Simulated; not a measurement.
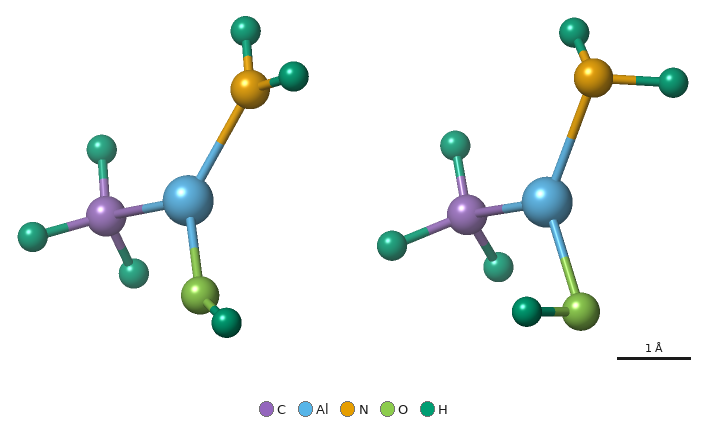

Two geometries of CH₆AlNO, drawn at one scale. One is the start of a relaxation, the other its converged end. A ball-and-stick model, seen from a free direction.

Theory: RKS r2SCAN-D4/6-31G. (no spin polarisation; force threshold 0.015 eV/Å; at most 40 steps)

### Which one is relaxed?

The left one is the relaxed one. The run was meant to prepare an end point of a later path (inversion) calculation, from a guessed geometry; whether the relaxed structure still is that end point isn't judged here. Over 17 accepted moves (19 points after the start) the energy falls by 33.2 kcal/mol. The largest force component goes from 3.6 to 0.0028 eV/Å. The line search rejected the trial steps at points 9, 11 of the run, counted from 0. The largest moves after the best rigid fit, 0.76 Å, are those of H atoms. By element the largest moves are H 0.76 Å, O 0.45 Å, N 0.31 Å, C 0.14 Å, Al 0.11 Å. Among the contacts that change: Al–O 1.906 → 1.710 Å, Al–N 1.902 → 1.796 Å, H–N 1.111 → 1.012 Å, C–H 1.159 → 1.098 Å. Among the angles between lasting bonds that change: Al–O–H 99.5° → 150.5°, Al–N–H 105.3° → 125.4°, Al–N–H 107.9° → 123.4°. Among other motions, groups turn about Al–O by about 90°.

Timing: the r2SCAN-D4/6-31G relaxation behind this (10 atoms in its input) needed 83 s on one thread (processor not recorded). Launch command: `dft run input.yaml --threads 1 --pin off --max-ram 2048MiB --backend cpu --events-out ev --progress --plain --runs-dir out`. The program was a development build.
